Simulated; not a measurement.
C2H5NSi (SMILES N=C1C[SiH2]1)

Input

```
crystal:
  periodic: [false, false, false]
  atoms:
    - {symbol: N, position_ang: [-1.184780, 0.954146, -1.318477]}
    - {symbol: C, position_ang: [-0.516842, 0.311277, -0.470553]}
    - {symbol: C, position_ang: [0.903377, 0.191636, 0.028944]}
    - {symbol: Si, position_ang: [-0.350887, -0.932973, 0.870636]}
    - {symbol: H, position_ang: [-0.582148, 1.603260, -1.837111]}
    - {symbol: H, position_ang: [1.297740, 1.052418, 0.567968]}
    - {symbol: H, position_ang: [1.624770, -0.234175, -0.667627]}
    - {symbol: H, position_ang: [-0.328560, -2.378695, 0.557437]}
    - {symbol: H, position_ang: [-0.774168, -0.613194, 2.251684]}
basis:
  gaussian: {orbitals: def2-TZVPP}
hamiltonian: {xc: pbe0, dispersion: d4}
output: {orbitals: {seedname: orbitals}}
```

Command:

```sh
dft run in.yaml --threads 2 --pin off --events-out ev --progress --plain --max-ram 4352MiB
```

Geometry: PBE0-D4/def2-TZVP.

Method: RKS PBE0-D4/def2-TZVPP.

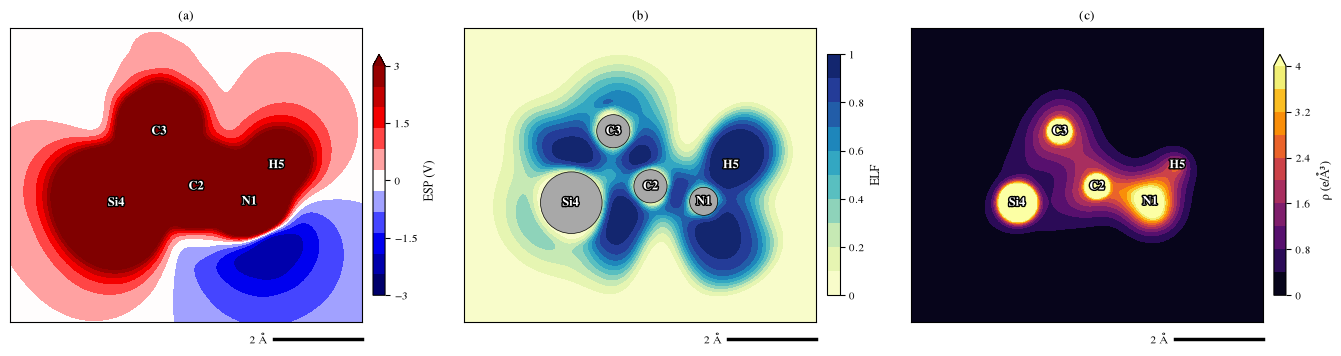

Figure 1. (a) electrostatic potential; (b) electron localisation function; (c) total electron density on the plane of atoms N1, C2 and C3. Grey discs cover the atomic cores in the ELF map.

Q: What do the fields say about this system?

A: The plane passes through N, C, Si and H nuclei. C–N (1.26 Å): ρ is about 2.9 e/Å³ halfway; the ELF peaks at about 0.90 between the atoms; a short, multiple covalent bond. C–C (1.51 Å): the density is about 1.7 e/Å³ at the midpoint; the ELF peaks at about 0.90 between the atoms; localised, covalent bonding. C–Si (1.84 Å): ρ at the midpoint is about 0.91 e/Å³; the ELF peaks at about 0.85 between the atoms; a shared electron pair. N–H (1.03 Å): ρ is about 2.8 e/Å³ halfway; the ELF climbs to about 1 towards the hydrogen, as it does in any bond to H; a covalent bond by its length. C–Si (1.88 Å): ρ is about 0.86 e/Å³ halfway; the ELF peaks at about 0.85 between the atoms; a shared electron pair. The ELF also peaks beside N1, away from the bonds: lone-pair regions. In this plane, outside the dense part of the molecule, the potential is most negative (−2.4 V) near N1.

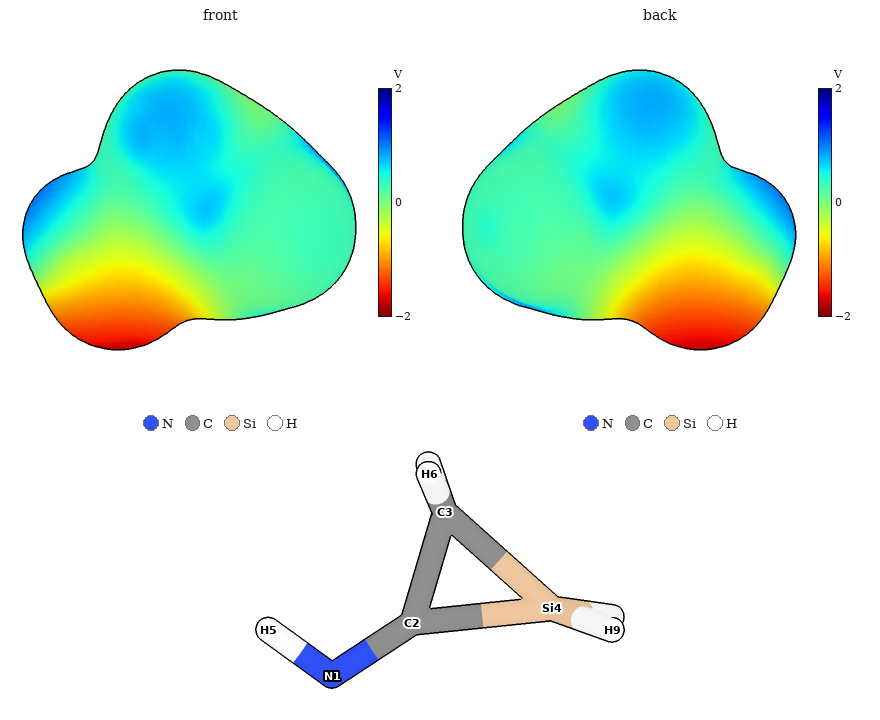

Figure 2. The electrostatic potential painted on the density surface at 0.001 e/bohr³, seen from the front and from behind; the colour scale runs from red (negative) to blue (positive). The bare structure is drawn below in the same view.

Q: Where is the surface potential most negative and most positive?

A: The most negative region (about −1.7 V, or −39 kcal/mol for a unit charge) lies over N1, the most positive (about +1.0 V, or +23 kcal/mol for a unit charge) over H5. N1 is a likely acceptor of a hydrogen bond.

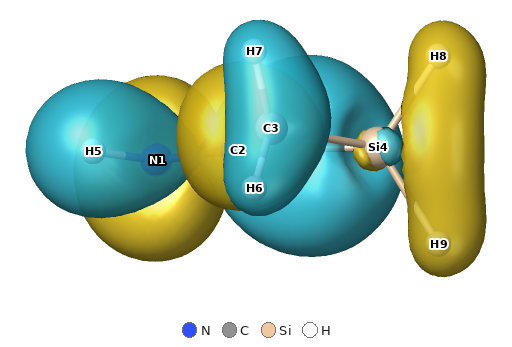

Figure 3. One frontier orbital at ±0.08 Å⁻³ᐟ² (yellow and cyan are the two phases), seen from one side.

Q: Which orbital is it: HOMO or LUMO?

A: The HOMO, at −6.74 eV. It lies mainly on N1 (about 35 %), C2 (about 20 %), Si4 (about 15 %), C3 (about 10 %) and H5 (about 5 %).

Time and hardware: the PBE0-D4/def2-TZVPP single point behind this (9 atoms in its input) took 3.1 s on 2 threads of Arm Neoverse V1. The host was shared with other jobs. The program was a development build.
